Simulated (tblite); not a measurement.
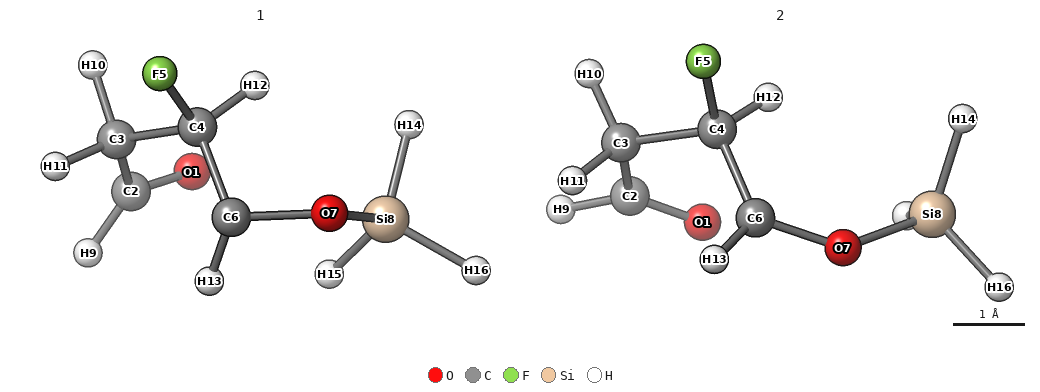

Two geometries of C₄H₈FO₂Si (multiplicity 2), drawn at one scale. One is the start of a relaxation, the other its converged end. Style: ball-and-stick. Shown from a free direction.

All numbers below come from GFN2-xTB geometry optimisation, gas phase in tblite 0.8.0. 

Which geometry has the lower energy?

Structure 2 is the relaxed one. The energy falls by 124.0 kJ/mol in 181 geometry steps. The largest move after the best rigid fit is that of H15, 1.25 Å. Largest moves by element: H 1.25 Å, O 0.80 Å, F 0.46 Å, Si 0.38 Å, C 0.31 Å. Among the contacts that change: C6–O7 1.389 → 1.324 Å, C3–C4 1.470 → 1.532 Å, O7–Si8 1.694 → 1.636 Å, C3–H10 1.147 → 1.094 Å. Bond angles that change, for instance: C6–O7–Si8 115.1° → 136.0°, C4–C6–O7 107.6° → 123.6°, O7–Si8–H16 108.6° → 98.0°. Among other motions, groups turn about C2–C3 by about 55°, O7–Si8 by about 35°. Cost: 0.76 s on 1 thread of AMD EPYC 9R45 96-Core Processor, on a shared host.
